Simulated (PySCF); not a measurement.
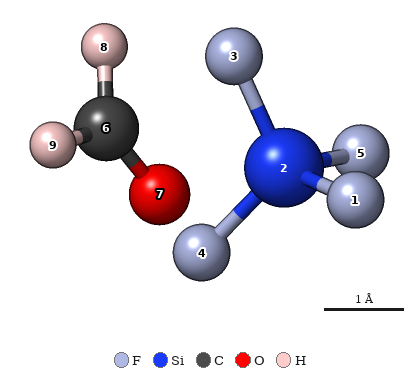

Figure 1. The structure as given in the input (ball-and-stick view, seen at a tilt; atoms are numbered from 1 in the order of the input). Bond lengths as drawn: C–H 1.09 Å, C–O 1.19 Å and F–Si 1.55 to 1.57 Å.

Geometry relaxation of CH2F4OSi

- system: CH2F4OSi, SMILES F[Si](F)(F)F.C=O
- method: PBE0-D3(BJ)/def2-SVPD geometry optimisation, gas phase (PySCF 2.14.0)

Input file
```
{"job": {"xc": "PBE0", "basis": "def2-SVPD", "d3": "d3bj", "grid": 2, "kind": "geom", "shake": 0.01}, "charge": 0, "multiplicity": 1, "parts": [{"atoms": "0-4", "charge": 0, "multiplicity": 1}, {"atoms": "5-8", "charge": 0, "multiplicity": 1}]}
F      0.423871     1.009703    -1.167873
Si     0.417326     0.056004     0.055762
F      1.099328     0.685808     1.316059
F      0.902318    -1.416227    -0.222221
F     -1.094646    -0.069512     0.471353
C      3.746548     0.686896     0.008977
O      2.870279     0.234786    -0.651424
H      3.609693     1.093795     1.015451
H      4.784919     0.714474    -0.336606
```

The first line tells a small driver script what to run in PySCF; the rest is the geometry in Å.

Run as:
```bash
OMP_NUM_THREADS=1 python <driver script> task.json out
```

What the program printed
```
step   0  E = -802.54145018  max force = 0.029619
step   1  E = -802.54641214  max force = 0.002325
step   2  E = -802.54644883  max force = 0.003047
step   3  E = -802.54654963  max force = 0.001775
step   4  E = -802.54662705  max force = 0.002768
step   5  E = -802.54670571  max force = 0.002667
step   6  E = -802.54677139  max force = 0.001456
step   7  E = -802.54678917  max force = 0.000494
step   8  E = -802.54679486  max force = 0.000333
optimisation converged
```

Trajectory as extended XYZ (Å, eV, eV/Å), 9 frames, from step=0 to step=8
```
9
Properties=species:S:1:pos:R:3:forces:R:3 step=0 energy=-21838.26520
F     0.4239    1.0097   -1.1679   -0.0265   1.0666  -1.5231
Si    0.4173    0.0560    0.0558    0.3643  -0.7463   0.1782
F     1.0993    0.6858    1.3161    0.7442   0.6244   1.2361
F     0.9023   -1.4162   -0.2222    0.1584  -0.8111  -0.1914
F    -1.0946   -0.0695    0.4713   -1.2980  -0.1657   0.2863
C     3.7466    0.6869    0.0090    1.0541   0.3362   0.6025
O     2.8703    0.2348   -0.6514   -1.0965  -0.4694  -0.7348
H     3.6097    1.0938    1.0154   -0.4279   0.2054   0.5611
H     4.7849    0.7145   -0.3366    0.5278  -0.0400  -0.4148
9
Properties=species:S:1:pos:R:3:forces:R:3 step=1 energy=-21838.40022
F     0.4378    0.9835   -1.2551    0.0047   0.0841  -0.0715
Si    0.4545    0.0358    0.0242    0.0608  -0.1196  -0.0016
F     1.1388    0.6883    1.3181   -0.0285   0.0175   0.0421
F     0.9036   -1.4680   -0.2652    0.0149   0.0140   0.0238
F    -1.0924   -0.0935    0.4367   -0.0004   0.0306   0.0285
C     3.7534    0.7012    0.0397   -0.0720   0.0479   0.0192
O     2.8639    0.2377   -0.6267    0.0052  -0.0316  -0.0105
H     3.5633    1.1103    1.0561    0.0152  -0.0326  -0.0351
H     4.7936    0.7412   -0.3461   -0.0001  -0.0103   0.0053
9
Properties=species:S:1:pos:R:3:forces:R:3 step=2 energy=-21838.40122
F     0.4529    0.9909   -1.2524   -0.0159   0.0513  -0.0335
Si    0.4674    0.0396    0.0265    0.0631  -0.0694  -0.0368
F     1.1378    0.6939    1.3271    0.0243   0.0184   0.0258
F     0.9181   -1.4646   -0.2574   -0.0219  -0.0150   0.0245
F    -1.0808   -0.0862    0.4367   -0.0088   0.0106   0.0033
C     3.7385    0.7046    0.0326    0.1014  -0.1567   0.0405
O     2.8583    0.2244   -0.6343   -0.0647   0.0702   0.0405
H     3.5530    1.1022    1.0530   -0.0608   0.0360  -0.0432
H     4.7820    0.7374   -0.3457   -0.0168   0.0545  -0.0211
9
Properties=species:S:1:pos:R:3:forces:R:3 step=3 energy=-21838.40396
F     0.4745    0.9990   -1.2527   -0.0587   0.0004   0.0058
Si    0.4895    0.0427    0.0259    0.0913   0.0458  -0.0659
F     1.1464    0.6993    1.3332    0.0516   0.0202   0.0424
F     0.9341   -1.4649   -0.2481   -0.0545  -0.0567   0.0130
F    -1.0597   -0.0731    0.4367   -0.0214  -0.0169  -0.0263
C     3.7240    0.6896    0.0328    0.0692   0.0691  -0.0106
O     2.8374    0.2195   -0.6327   -0.0167  -0.0242   0.0143
H     3.5342    1.0984    1.0459   -0.0213  -0.0076   0.0375
H     4.7648    0.7374   -0.3522   -0.0394  -0.0301  -0.0102
9
Properties=species:S:1:pos:R:3:forces:R:3 step=4 energy=-21838.40607
F     0.4803    1.0028   -1.2605   -0.0265  -0.0316   0.0116
Si    0.5115    0.0444    0.0183    0.1094   0.1073  -0.0280
F     1.1696    0.7016    1.3269   -0.0060   0.0222   0.0753
F     0.9319   -1.4723   -0.2460   -0.0298  -0.0609  -0.0171
F    -1.0374   -0.0599    0.4358   -0.0406  -0.0185  -0.0140
C     3.7126    0.6895    0.0352   -0.0059   0.0406   0.1000
O     2.8167    0.2150   -0.6147    0.0142  -0.0634  -0.1424
H     3.5246    1.0965    1.0488    0.0374   0.0283   0.0413
H     4.7494    0.7332   -0.3591   -0.0520  -0.0239  -0.0266
9
Properties=species:S:1:pos:R:3:forces:R:3 step=5 energy=-21838.40821
F     0.4961    1.0127   -1.2679    0.0474  -0.0434   0.0131
Si    0.5564    0.0522    0.0118    0.0430   0.1372  -0.0079
F     1.2032    0.7091    1.3309   -0.0381   0.0002   0.0434
F     0.9273   -1.4816   -0.2363    0.0545  -0.0506  -0.0433
F    -0.9954   -0.0357    0.4295   -0.0786  -0.0070   0.0321
C     3.6849    0.6785    0.0421    0.1120   0.1322  -0.0107
O     2.7928    0.1999   -0.6116   -0.1214  -0.0910  -0.0446
H     3.5072    1.0966    1.0532   -0.0306  -0.0418   0.0015
H     4.7132    0.7270   -0.3681    0.0118  -0.0358   0.0164
9
Properties=species:S:1:pos:R:3:forces:R:3 step=6 energy=-21838.41000
F     0.5215    1.0245   -1.2640    0.0158  -0.0077   0.0095
Si    0.5830    0.0625    0.0158    0.0073   0.0748  -0.0307
F     1.2070    0.7173    1.3492    0.0018  -0.0091  -0.0044
F     0.9417   -1.4765   -0.2290    0.0202  -0.0654  -0.0182
F    -0.9741   -0.0242    0.4218   -0.0556  -0.0005   0.0280
C     3.6687    0.6736    0.0348    0.0431   0.0398   0.0695
O     2.7734    0.1858   -0.6100   -0.0449  -0.0163  -0.0264
H     3.4866    1.0880    1.0465    0.0169   0.0010  -0.0215
H     4.6961    0.7171   -0.3765   -0.0045  -0.0166  -0.0057
9
Properties=species:S:1:pos:R:3:forces:R:3 step=7 energy=-21838.41048
F     0.5176    1.0228   -1.2626   -0.0166   0.0005   0.0019
Si    0.5678    0.0602    0.0157    0.0254   0.0187  -0.0063
F     1.1969    0.7108    1.3477   -0.0076  -0.0054   0.0055
F     0.9386   -1.4755   -0.2377   -0.0094  -0.0098  -0.0062
F    -0.9895   -0.0305    0.4225   -0.0024   0.0022  -0.0010
C     3.6774    0.6776    0.0363   -0.0035  -0.0202   0.0083
O     2.7788    0.1931   -0.6072    0.0182   0.0084   0.0092
H     3.5017    1.0937    1.0481   -0.0027   0.0076  -0.0078
H     4.7050    0.7127   -0.3759   -0.0014  -0.0021  -0.0035
9
Properties=species:S:1:pos:R:3:forces:R:3 step=8 energy=-21838.41063
F     0.5153    1.0279   -1.2622    0.0094   0.0013   0.0000
Si    0.5687    0.0626    0.0139    0.0036  -0.0119   0.0121
F     1.1958    0.7089    1.3491    0.0015  -0.0030  -0.0026
F     0.9357   -1.4741   -0.2431   -0.0077   0.0103  -0.0062
F    -0.9888   -0.0282    0.4214    0.0009   0.0026  -0.0034
C     3.6788    0.6752    0.0382   -0.0171  -0.0098  -0.0069
O     2.7790    0.1908   -0.6038    0.0047   0.0111   0.0015
H     3.5035    1.0956    1.0481    0.0002   0.0057   0.0019
H     4.7055    0.7081   -0.3759    0.0045  -0.0062   0.0037
```

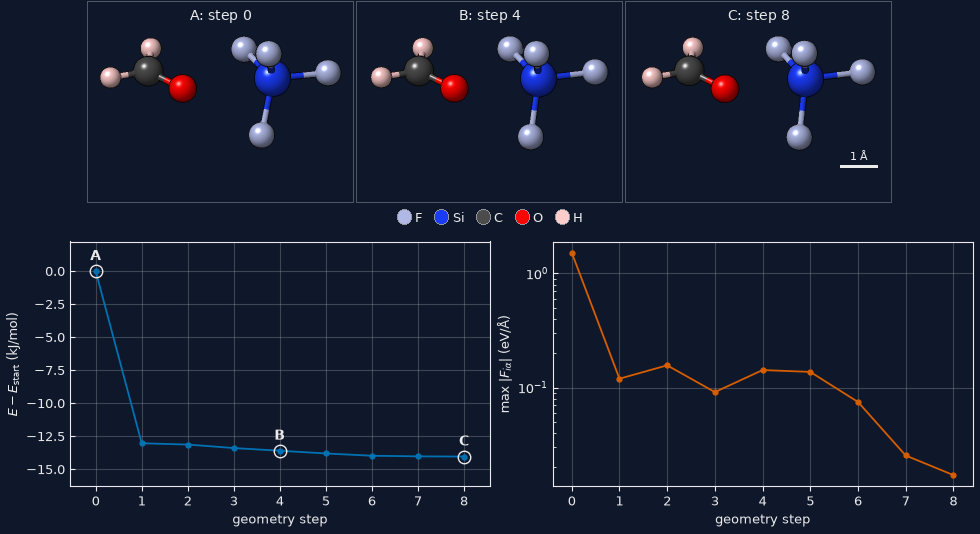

Figure 2. Frames of the relaxation (ball-and-stick view, seen at a tilt) above the curves, on which the letters mark them (steps are counted from 0).

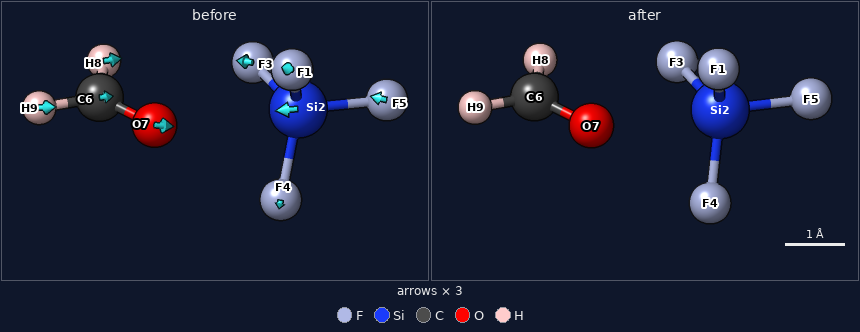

Figure 3. Before (left) and after (right) the relaxation, at one scale (ball-and-stick view, seen at a tilt). The teal arrows give the displacements, magnified 3 times. Over 8 geometry steps the energy falls by 14.0 kJ/mol. Largest force component: 1.5 eV/Å at the start, 0.017 eV/Å at the end. Si2 moves most after the best rigid fit: 0.14 Å. By element the largest moves are Si 0.14 Å, O 0.13 Å, H 0.12 Å, F 0.11 Å, C 0.09 Å. Among the contacts that change: F1–Si2 1.551 → 1.601 Å, Si2–F3 1.565 → 1.611 Å, Si2–F4 1.575 → 1.601 Å, C6–O7 1.187 → 1.207 Å. Among the angles that change: H8–C6–H9 113.6° → 118.4°, F4–Si2–F5 105.5° → 102.0°, F1–Si2–F5 105.2° → 101.7°. (Atoms are counted from 1 in the order of the input.)

Key numbers

- outcome: converged
- total energy: −802.546795 hartree
- dipole moment: 5.03 D
- point group: C1
- hardware: 1 CPU thread, shared host
- wall time: 2 min
- peak memory: 0.81 GiB

Hardware: one thread of Arm Neoverse V1. The machine was shared with other jobs.
